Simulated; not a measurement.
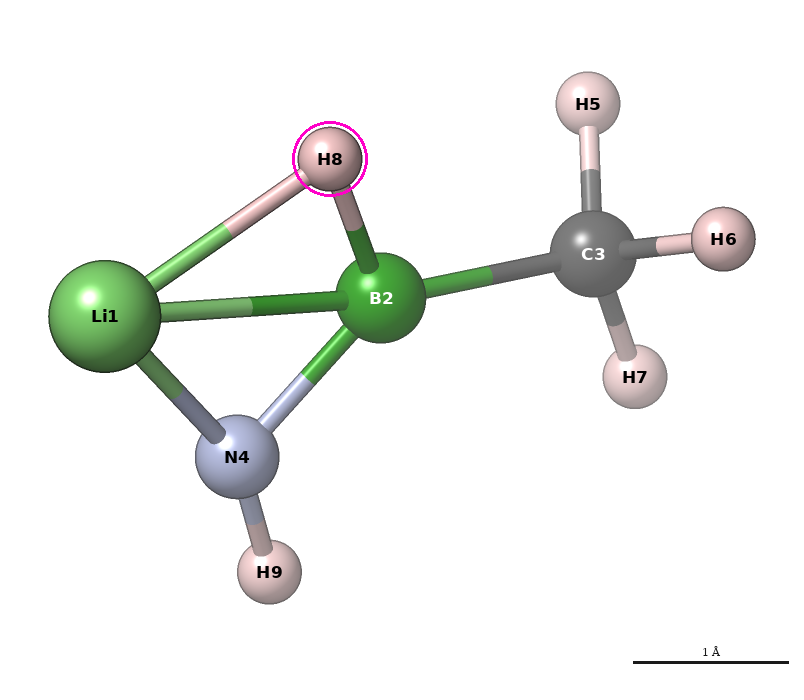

Orthographic view. Depth is shown by fading: the farther an atom, the more it takes the colour of the background. Computed geometry: PBE-D4/def2-SVP optimisation. No frequency run is at hand to confirm it as a minimum.

**Name the neighbours of the circled atom.**

The circled atom is H8; it is bonded to Li1, B2.

**What is the shortest path along bonds from the circled atom to H6?**

H8–B2–C3–H6, 3 bonds; through space the two are 2.74 Å apart.

**Of B2 and H8, which is nearer the viewer?**

H8; the bond to B2 points away from the viewer, so it looks shorter than its 1.29 Å.

Run time: a run of the calculation behind this (9 atoms in its input) took 55 s of wall time on 2 threads of Intel Xeon at 2.5 GHz. The host was shared with other jobs. The program was a development build.
